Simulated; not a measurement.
```yaml
crystal:
  lattice:
    - [-3.98215, 0.00000, 0.00000]
    - [0.00000, 6.89893, 0.00000]
    - [0.00000, 0.00000, -15.22732]
  atoms:
    - { symbol: Hf, position: [0.50000, 0.32662, 0.49239] }
    - { symbol: Hf, position: [0.00000, 0.82662, 0.49239] }
    - { symbol: Hf, position: [0.50000, 0.67338, 0.99239] }
    - { symbol: Hf, position: [0.00000, 0.17338, 0.99239] }
    - { symbol: Te, position: [0.50000, 0.65993, 0.37632] }
    - { symbol: Te, position: [0.00000, 0.15993, 0.37632] }
    - { symbol: Te, position: [0.50000, 0.99329, 0.60859] }
    - { symbol: Te, position: [0.00000, 0.49329, 0.60859] }
    - { symbol: Te, position: [0.50000, 0.34007, 0.87632] }
    - { symbol: Te, position: [0.00000, 0.84007, 0.87632] }
    - { symbol: Te, position: [0.50000, 0.00671, 0.10859] }
    - { symbol: Te, position: [0.00000, 0.50671, 0.10859] }
```

Space group Cmc2₁; a generated structure, not necessarily the stable one.

All numbers below come from an electronic-structure code, DFT PBE, scalar-relativistic, plane waves, PAW.

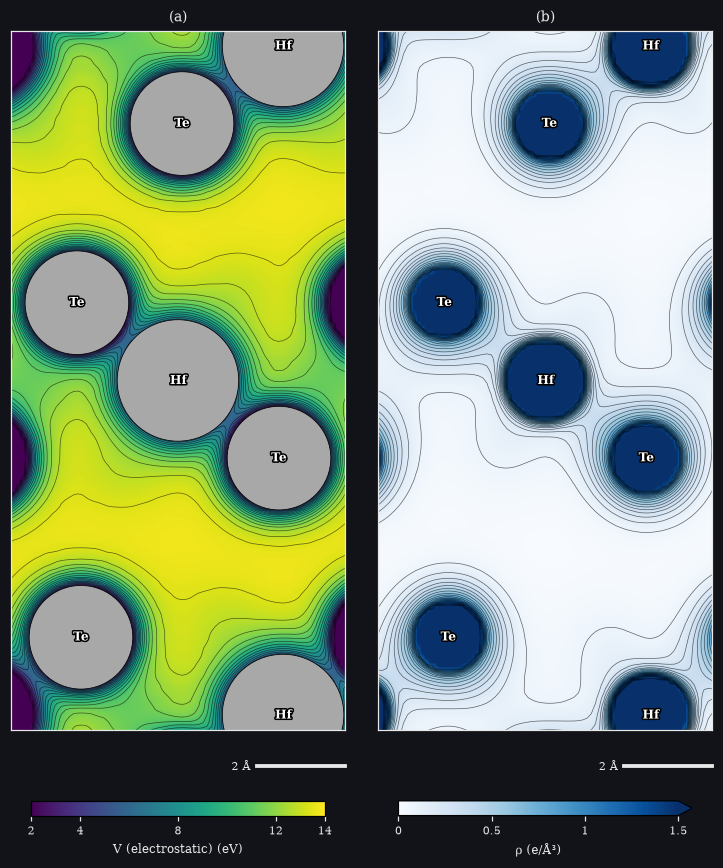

HfTe₂. (a) electrostatic potential (local pseudopotential plus Hartree) felt by an electron; (b) valence pseudo-density on the (100) plane of the conventional cell. Grey discs cover the atomic cores in the potential map.

In a PAW calculation such maps are meaningful between the atoms, not at the nuclei.

Q: Describe what can be read from this map.

A: The section cuts through Hf and Te sites.
Hf–Te (2.90 Å): ρ is about 0.35 e/Å³ halfway.
Between the atoms the lowest density in this plane is 0.004 e/Å³.
Outside the cores the potential energy rises away from the atoms and is highest about 3.0 Å from the nearest atoms; its zero is arbitrary.

The PBE single point behind this (6 atoms in its input) took 3.2 min (wall time) on one thread of Intel Xeon Platinum 8259CL (Skylake/Cascade Lake), with a peak memory of 1.2 GiB. Launch command: `dft run input.yaml --threads 1 --pin off --max-ram 2560MiB --backend cpu --events-out ev --progress --plain --runs-dir out`. The host was shared, so the time is rough. The program was a development build.
